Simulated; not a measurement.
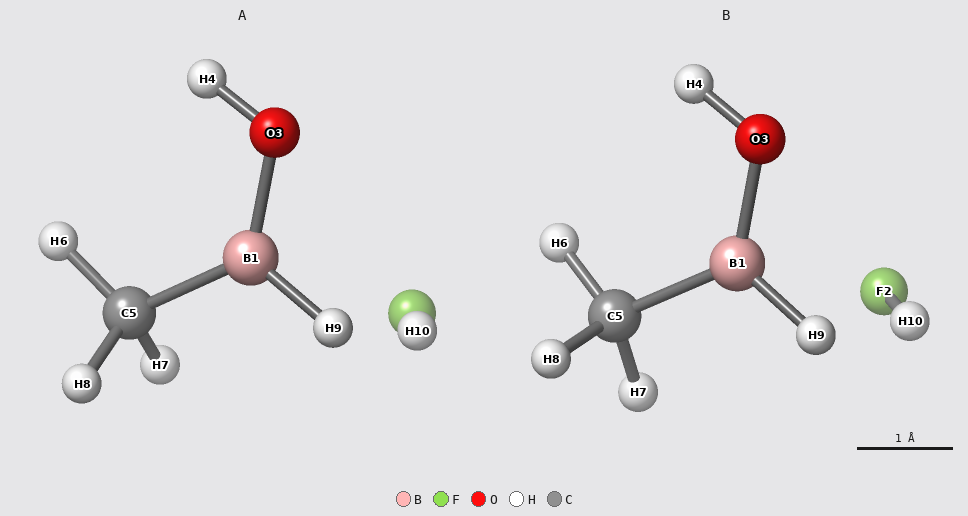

Two geometries of CH₆BFO, drawn at one scale. One is the start of a relaxation, the other its converged end. Style: ball-and-stick. Shown at a tilt.

The calculation used RKS PBE/6-31G* in the program. (no spin polarisation; force threshold 0.03 eV/Å; at most 50 steps)

Q: Which geometry has the lower energy?

A: Structure A is the relaxed one. The run was meant to prepare an end point of a later path (reaction) calculation, from a guessed geometry; whether the relaxed structure still is that end point isn't judged here. Over 12 accepted moves (15 points after the start) the energy falls by 0.024 eV. Largest force component: 0.41 eV/Å at the start, 0.015 eV/Å at the end. The line search rejected the trial steps at points 6, 7, 11 of the run, counted from 0. The largest move after the best rigid fit is that of H7, 0.34 Å. By element the largest moves are H 0.34 Å, F 0.26 Å, O 0.09 Å, B 0.07 Å, C 0.04 Å. Among the contacts that change: B1–H9 1.204 → 1.223 Å, F2–H10 0.939 → 0.951 Å. Among the angles between lasting bonds that change: B1–C5–H7 111.4° → 108.3°.

Timing: the PBE/6-31G* relaxation behind this (10 atoms in its input) needed 40 s of wall time on one thread of Arm Neoverse V1, with a peak memory of 0.16 GiB. Launch command: `dft run input.yaml --threads 1 --pin off --max-ram 2048MiB --backend cpu --events-out ev --progress --plain --runs-dir out`. The host was shared, and the program was a development build.
